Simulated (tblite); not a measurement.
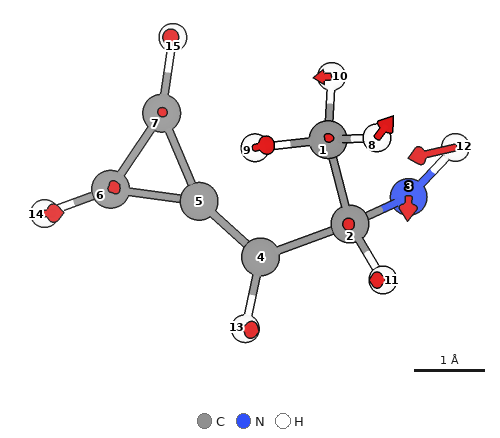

This is a relaxation of C6H8N (multiplicity 2). The starting structure is drawn; red arrows show the displacements, at their true length. The two geometries are superimposed by the best rigid fit.

A ball-and-stick model, seen at a tilt.

Theory: tblite, GFN2-xTB geometry optimisation, gas phase. 

### Atoms of which element are displaced furthest, and by how much?

Hydrogen: up to 0.94 Å, against 0.43 Å for nitrogen.

### What happened in the run?

The atom that moves furthest after the best rigid fit is H12 (0.94 Å). Largest moves by element: H 0.94 Å, N 0.43 Å, C 0.24 Å. Some distances before and after: C2–N3 1.470 → 1.409 Å, C2–C4 1.481 → 1.523 Å, C6–H14 1.095 → 1.063 Å, N3–H12 1.051 → 1.019 Å. Bond angles that change, for instance: N3–C2–C4 106.5° → 95.0°, C1–C2–N3 110.2° → 118.2°, C1–C2–C4 107.0° → 114.3°. Among other motions, torsion angles change about C2–N3 by about 70°, C1–C2 by about 30°. Over 84 geometry steps the energy falls by 13.5 kcal/mol.

Run time: the GFN2-xTB geometry optimisation behind this (15 atoms in its input) took 0.45 s (wall time) on one thread of Arm Neoverse V1, with a peak memory of 0.18 GiB. The host was shared with other jobs.
